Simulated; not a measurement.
# Short-range order in 50SiO₂–25Al₂O₃–25CaO (mol %) glass

A 50SiO₂–25Al₂O₃–25CaO (mol %) glass at 2.71 g/cm³. 91 atoms were melted at 4500 K with the pair potential of Pedone and co-workers (2006) and cooled to 300 K at 10 K/ps. After that the atoms were relaxed with r²SCAN in the fixed cell. g(r) compares the number of pairs at each distance with that of a uniform spread of atoms, here smoothed by 0.07 Å. Other pairs aren't drawn.

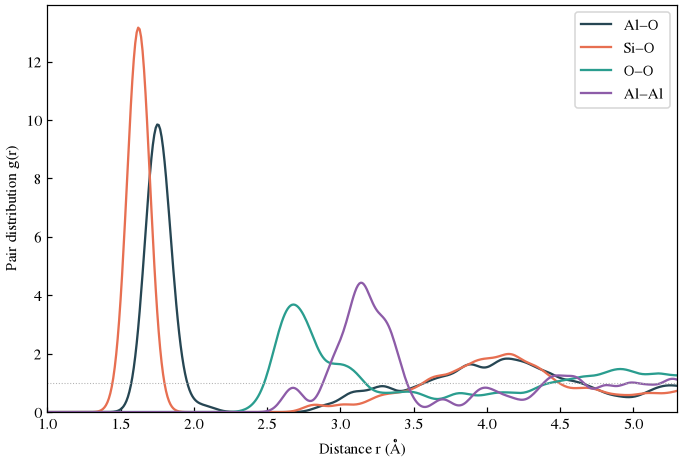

The Al–O bonds average 1.78 Å, with a spread of 0.07 Å, and no Al–O pair lies between 2.10 and 2.87 Å, so neighbours can be counted without a choice of cutoff: 4.07 for each Al atom on average. The Si–O bonds average 1.63 Å, with a spread of 0.03 Å, and no Si–O pair lies between 1.73 and 2.79 Å, so neighbours can be counted without a choice of cutoff: every Si atom has four. Real glass of this kind has fewer aluminium atoms without exactly four oxygens; some of these come from the fast quench. Beyond 5.3 Å, half the width of the box, the cell's own copies would show.

Values given without a source come from calculations.

The run (relaxation of atoms, r2SCAN, CaAl2Si2O8, 91 atoms, k-mesh 1×1×1, cutoff 500 eV) took 7.2 min on 4 threads of Arm Neoverse V1, shared host.
